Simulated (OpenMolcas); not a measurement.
# Two attempts at CH5Sb (SMILES [CH3][SbH2])

Aim: the energy of CH5Sb at FNO-MP2/def2-TZVPP (RICD fitting, core potential, electric field -0.01 a.u., field axis z, virtual fraction 0.6).

The results are computed with OpenMolcas 26.06.

5 further runs of the same task are left out: 5 set aside as unsound or not needed.

### 1 The molecule

The species is CH5Sb (7 atoms), meant as a singlet with charge 0. SMILES: `[CH3][SbH2]`. The coordinates come from a PBE0-D4/def2-TZVP relaxation.

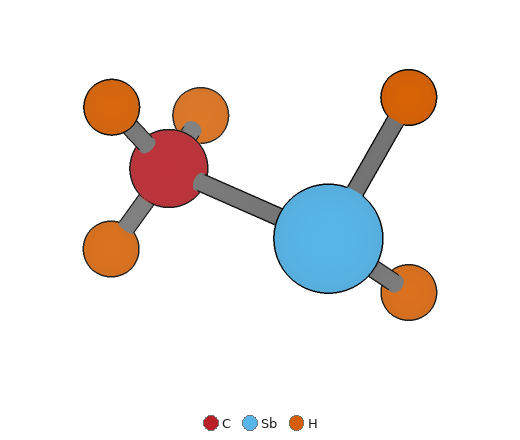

Viewed from a chosen angle; carbon red, antimony blue, hydrogen orange.

### 2 First attempt

The input, calc.inp:

```
>>> EXPORT MOLCAS_PRINT=2

&GATEWAY
 BasisSet
 C.aug-cc-pwCVDZ....
 C1 -0.610500 -0.478700 -0.404800 angstrom
 End of Basis
 BasisSet
 Sb.aug-cc-pwCVDZ....
 Sb2 0.668300 0.179800 1.208900 angstrom
 End of Basis
 BasisSet
 H.aug-cc-pwCVDZ....
 H3 -0.439300 -1.541500 -0.574800 angstrom
 H4 -1.649200 -0.331800 -0.109300 angstrom
 H5 -0.405800 0.077200 -1.317100 angstrom
 H6 0.411600 1.843100 0.900200 angstrom
 H7 2.086100 0.183800 0.251100 angstrom
 End of Basis
 RICD
 aCD

&SEWARD

&FFPT
 Dipole
 Z 0.01

&SCF
 PrOrbitals=1 1

&MBPT2
 FNOMP2=0.6
 DoMP2
 Frozen=5
```

Started as:

```sh
$ export MOLCAS_MEM=1860
$ pymolcas calc.inp > calc.log
```

Output:

```text
--- Start Module: gateway ---

                                              &GATEWAY

                       available to each process: 1.9 GB of memory, 1 thread

 ###############################################################################
 ###    ERROR: Basis set file <dir>
 ###    does not exist!                                                      ###
 ###    (1) For a valence basis set: check the spelling of                   ###
 ###    the basis set label and that the basis set file is                   ###
 ###    present in the basis set library directory.                          ###
 ###    (2) For an external auxiliary basis set: check that                  ###
 ###    the basis set file is present in the appropiate basis                ###
 ###    set library subdirectory.                                            ###
 ###############################################################################
--- Stop Module: gateway /rc=_RC_INPUT_ERROR_ ---

.####################.
.# User input error #.
.####################.

    Timing: Wall=0.03 User=0.01 System=0.01
```

Wall time 0.22 s (1 thread of Arm Neoverse V2, shared host).

### 3 What went wrong

The input was rejected.

The telling line is `does not exist`. Cause: the input names a basis that the program doesn't know.

### 4 Second attempt

The input, calc.inp:

```
&GATEWAY
 BasisSet
 C.def2-TZVPP....
 C1 -0.610500 -0.478700 -0.404800 angstrom
 End of Basis
 BasisSet
 Sb.def2-TZVPP....
 Sb2 0.668300 0.179800 1.208900 angstrom
 End of Basis
 BasisSet
 H.def2-TZVPP....
 H3 -0.439300 -1.541500 -0.574800 angstrom
 H4 -1.649200 -0.331800 -0.109300 angstrom
 H5 -0.405800 0.077200 -1.317100 angstrom
 H6 0.411600 1.843100 0.900200 angstrom
 H7 2.086100 0.183800 0.251100 angstrom
 End of Basis
 RICD
 aCD

&SEWARD

&FFPT
 Dipole
 Z 0.01

&SCF
 PrOrbitals = 1 1

&MBPT2
 FNOMP2 = 0.6
 DoMP2
 Frozen = 5
```

Started as:

```sh
$ export MOLCAS_MEM=1860
$ pymolcas calc.inp > calc.log
```

Output:

```text
--- Start Module: gateway ---
[...]
--- Stop Module: gateway /rc=_RC_ALL_IS_WELL_ ---
[...]
      Basis functions          151
[...]
--- Start Module: scf ---
[...]
       Convergence after  11 Iterations
[...]
::    Total SCF energy                               -280.0380458485
[...]
      Total spin, S                                     0.0000000000
[...]
      Total electronic charge=   34.000000
      Total            charge=   -0.000000
[...]
      Dipole Moment (debye):
      Origin of the operator (angstrom)=    0.5327    0.1176    1.0181
                   X= -6.8214E-01               Y= -5.0366E-01               Z= -1.7872E+00           Total=  1.9781E+00
      Quadrupole Moment (debye*angstrom):
[...]
--- Stop Module: scf /rc=_RC_ALL_IS_WELL_ ---
[...]
--- Start Module: mbpt2 ---
[...]
WARNING!
Default frozen orbitals as non valence orbitals is overwritten by user input.
Default values:   1
[...]
       Reference weight ( Cref**2 )         =        0.86046
::    Total MBPT2 energy                             -280.5726279810
[...]
--- Stop Module: mbpt2 /rc=_RC_ALL_IS_WELL_ ---
[...]
```

Run time: 10 s. Hardware: 1 thread of Arm Neoverse V2, shared host.

### 5 Results

At FNO-MP2/def2-TZVPP (RICD fitting, core potential, electric field -0.01 a.u., field axis z, virtual fraction 0.6):

| quantity | value |
| --- | --- |
| total energy | -280.57263 Eh |
| dipole moment (mean-field density) | 1.98 D |
| HOMO–LUMO gap (Hartree–Fock orbitals) | 11.52 eV |
| correlation energy (5 core orbitals frozen) | -534.6 mEh |

In words: Mulliken charges of the mean-field density run from -0.40 on C1 to +0.32 on Sb2; they depend strongly on the basis.
